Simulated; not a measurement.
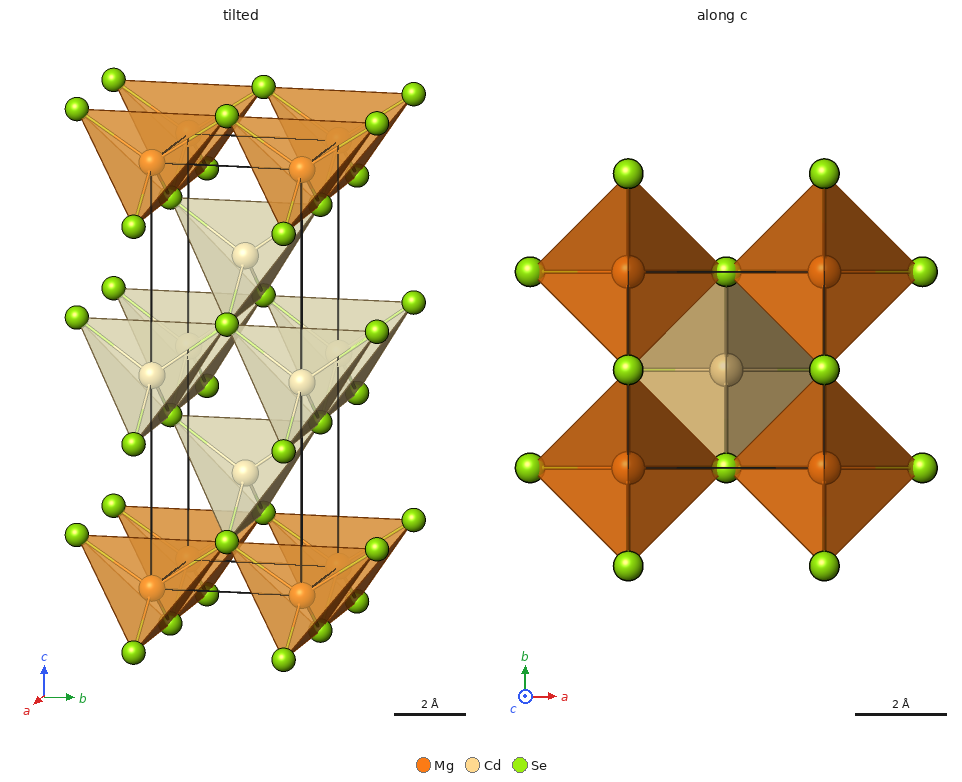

We look at a polyhedral model of the crystal slightly off an axis and along the c axis. Lines trace the edges of the conventional unit cell. A few atoms beyond the faces are included.

MgCd₃Se₄, space group P-4m2 (No. 115), a = 4.354 Å, b = 4.354 Å, c = 12.238 Å, α = 90.00°, β = 90.00°, γ = 90.00°. The structure was taken from a structure type filled with these elements by a generator (whether the compound takes this form wasn't checked). Earlier steps of the study, as a rule a relaxation of our own, may have changed the cell and positions, so they can lie some per cent off the listed ones. An electronic-structure calculation with the program was run on it.

This one geometry was computed with an electronic-structure code (DFT, plane waves, PAW) at three levels of theory: r2SCAN, PBE and LDA.

Q: Which level gives the highest pressure at this volume, and what does that say about its equilibrium volume?

A: Highest: PBE (0.0 GPa), which points to the largest equilibrium volume. Lowest, with the smallest volume: LDA (-4.0 GPa). Levels within 0.5 GPa of each other can't be told apart.

Q: How does the band gap change with the level of theory?

A: LDA: a gap of 0.66 eV, direct; PBE: a gap of 0.92 eV, direct; r2SCAN: a gap of 1.41 eV, direct.

Q: Collect the results in a table.

A:
| level | cutoff (eV) | k-mesh of the run's cell | gap (eV) | pressure (GPa) |
| --- | --- | --- | --- | --- |
| r2SCAN | 500 | 6×6×4 | 1.41 | -1.4 |
| PBE | 420 | 6×6×4 | 0.92 | 0.0 |
| LDA | 420 | 6×6×4 | 0.66 | -4.0 |

Gaps are taken on the k-mesh, the band path or extra points of each run.

Wall times with 8 atoms in the input: LDA single point, 1.8 min; PBE single point, 1.8 min; r2SCAN single point, 2.7 min. They ran on 4 threads of Arm Neoverse V2. Launch command: `dft run input.yaml --threads 4 --pin off --max-ram 8192MiB --backend cpu --events-out ev --progress --plain --runs-dir out`. Each time covers all that its run computed. The hosts were shared with other jobs. The program was a development build.
